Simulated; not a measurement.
## Electronic structure of Cl2GaHO···H4OSi in real space

Input file:

```
crystal:
  periodic: [false, false, false]
  atoms:
    - { symbol: Ga, position_ang: [0.0, 0.0, 0.0] }
    - { symbol: O, position_ang: [0.0, 0.0, 2.14] }
    - { symbol: H, position_ang: [-0.9095, -0.2814, 2.4771] }
    - { symbol: Cl, position_ang: [1.9398, 0.0, -1.12] }
    - { symbol: Cl, position_ang: [-1.9398, 0.0, -1.12] }
    - { symbol: O, position_ang: [0.4457, 1.9326, 0.659] }
    - { symbol: Si, position_ang: [1.641, 2.3186, 1.7747] }
    - { symbol: H, position_ang: [2.367, 1.1086, 2.1493] }
    - { symbol: H, position_ang: [2.5685, 3.2783, 1.1829] }
    - { symbol: H, position_ang: [1.0276, 2.9048, 2.9629] }
    - { symbol: H, position_ang: [0.2813, 1.2198, 1.7667] }
basis:
  gaussian: { orbitals: def2-SVP }
hamiltonian:
  xc: hf
relax:
  f_tol: 0.15
  max_steps: 25
  restrain:
    - { distance: [0, 5], at: 2.99, k: 30.0 }
    - { distance: [10, 1], at: 2.21, k: 30.0 }
    - { distance: [0, 1], at: 1.79, k: 30.0 }
    - { distance: [10, 5], at: 1.01, k: 30.0 }
output:
  orbitals: {}
```

Launched as:

```sh
dft run input.yaml --threads 4 --pin off --max-ram 5120MiB --backend cpu --events-out ev --progress --plain --runs-dir out
```

The fields are those of the run's last geometry, not of the input's.

Not at a stationary point (largest force 1.3 eV/Å).

These are results of an electronic-structure code, RHF/def2-SVP, not measurements.

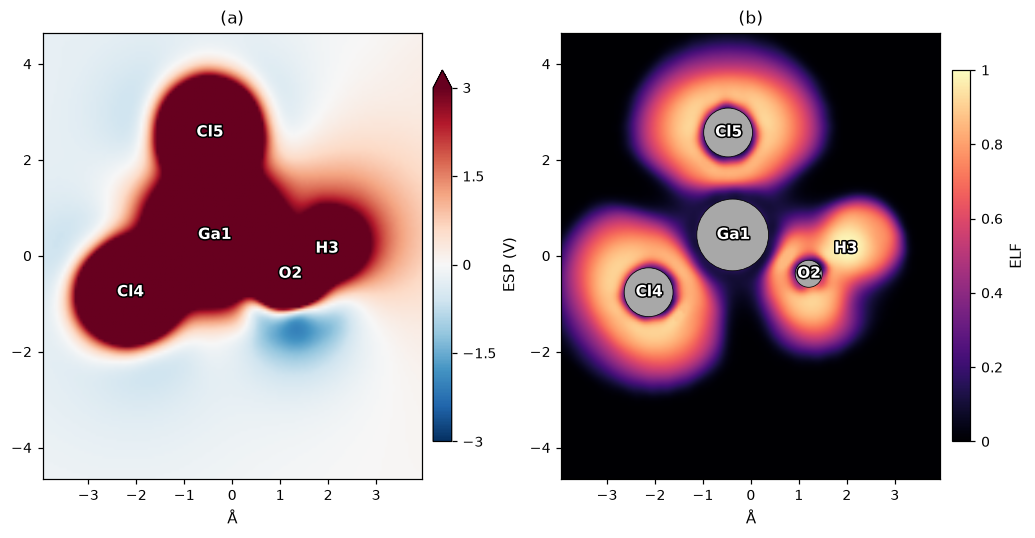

Figure 1. (a) electrostatic potential; (b) electron localisation function on the plane of atoms O2, Ga1 and Cl5. Grey discs cover the atomic cores in the ELF map.

Interpret the plot.

- The section cuts through Ga, O, H and Cl sites.
- Ga–O (1.78 Å): the ELF peaks at about 0.85 in the valence shell of O, 0.6 Å from its nucleus, and is about 0.20 at the midpoint.
- Ga–Cl (2.13 Å): the ELF peaks at about 0.85 in the valence shell of Cl, 0.8 Å from its nucleus, and is about 0.60 at the midpoint.
- O–H (0.95 Å): the ELF climbs to about 1 towards the hydrogen, as it does in any bond to H; an ordinary covalent bond to hydrogen.
- The ELF also peaks beside Cl4, O2 and Cl5, away from the bonds: lone-pair regions.
- Outside the dense part of the complex the potential is most negative (−2.0 V) near O2.

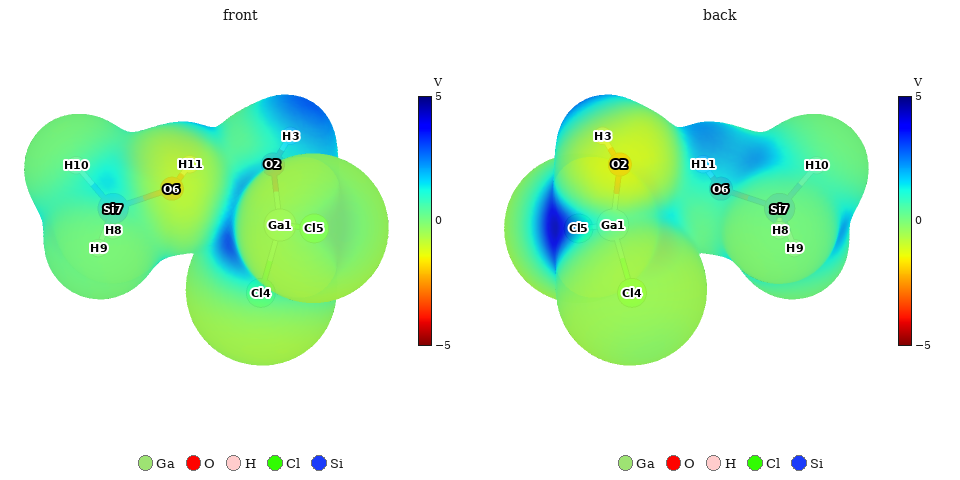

Figure 2. The electrostatic potential painted on the density surface at 0.002 e/bohr³, seen from the front and from behind; the colour scale runs from red (negative) to blue (positive).

Describe the electrostatic potential map.

The most negative region (about −1.3 V) lies over O2, the most positive (about +3.9 V) over Ga1. O2 is a likely acceptor of a hydrogen bond.

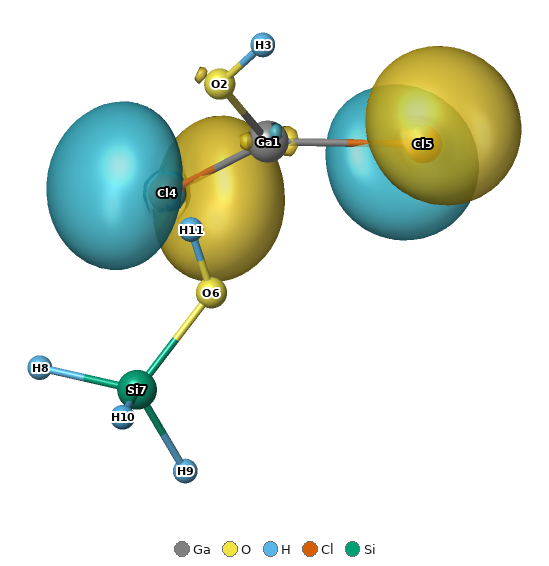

Figure 3. The HOMO at ±0.1 Å⁻³ᐟ² (yellow and cyan are the two phases), seen at an oblique angle.

Describe this orbital and give its energy.

Its weight (Hirshfeld) is mainly on Cl4 (about 50 %) and Cl5 (about 45 %); largely a combination of lone pairs on Cl4 and Cl5. Its energy is −12.48 eV.

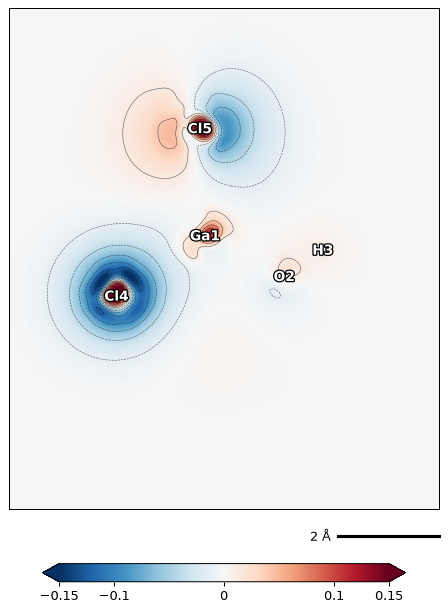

Figure 4. The HOMO−1 on the plane of atoms O2, Ga1 and Cl5 (values in Å⁻³ᐟ²; the overall sign is arbitrary).

Describe this orbital and give its energy.

By Hirshfeld shares it lies mainly on Cl4 (about 25 %), Si7 (about 15 %), O6 (about 15 %), H10 (about 15 %), Cl5 (about 10 %) and H8 (about 10 %). Its energy is −12.62 eV.

The run behind this (11 atoms in its input) took 15 s on 4 threads of AMD EPYC 9R45 (Zen 5), with a peak memory of 0.42 GiB. The host was shared, and the program was a development build.
